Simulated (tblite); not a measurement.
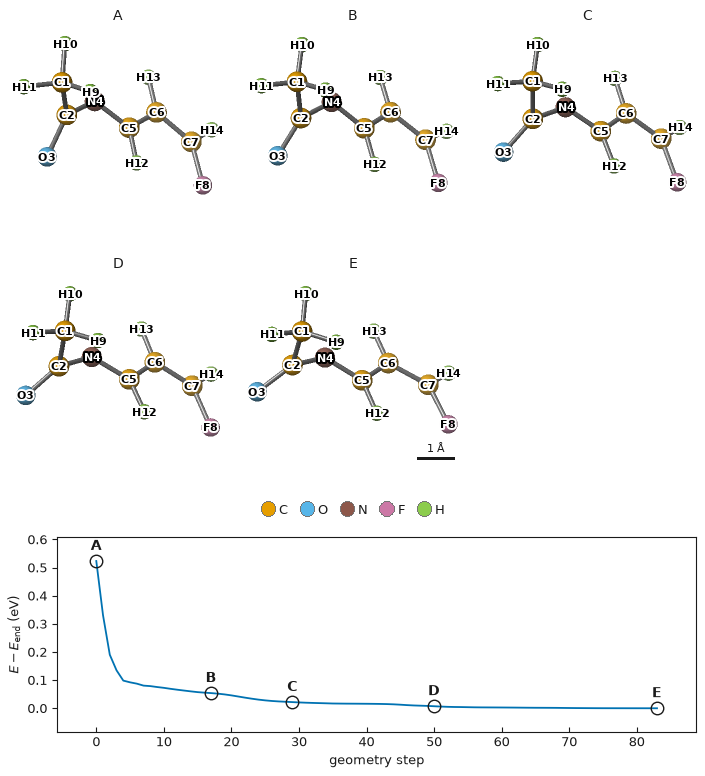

Frames of a relaxation of C$_{5}$H$_{6}$FNO, marked on the history of the run. A ball-and-stick model, seen from a free direction.

The calculation used tblite, GFN2-xTB geometry optimisation, gas phase. 

Describe the path.

The largest move after the best rigid fit is that of O3, 0.78 Å. Largest moves by element: O 0.78 Å, H 0.48 Å, F 0.39 Å, C 0.28 Å, N 0.26 Å. Some distances before and after: C2–N4 1.432 → 1.360 Å, C2–O3 1.262 → 1.207 Å, C1–H11 1.130 → 1.086 Å, C1–C2 1.484 → 1.516 Å. Among the angles between lasting bonds that change: C2–N4–C5 123.4° → 134.5°, C1–C2–N4 122.5° → 112.1°, O3–C2–N4 114.9° → 123.4°. Among other motions, groups turn about C1–C2 by about 30°, C2–N4 by about 25°. Over 83 geometry steps the energy falls by 0.523 eV. Cost: 0.43 s on 1 thread of Arm Neoverse V1, with other jobs on the host. From step 0 to 17: N and H atoms move most (0.14 Å), energy −0.469 eV. From step 17 to 29: O3 moves most (0.26 Å), energy −0.032 eV. From step 29 to 50: O3 moves most (0.25 Å), energy −0.015 eV. From step 50 to 83: F8 moves most (0.19 Å), energy −0.007 eV.
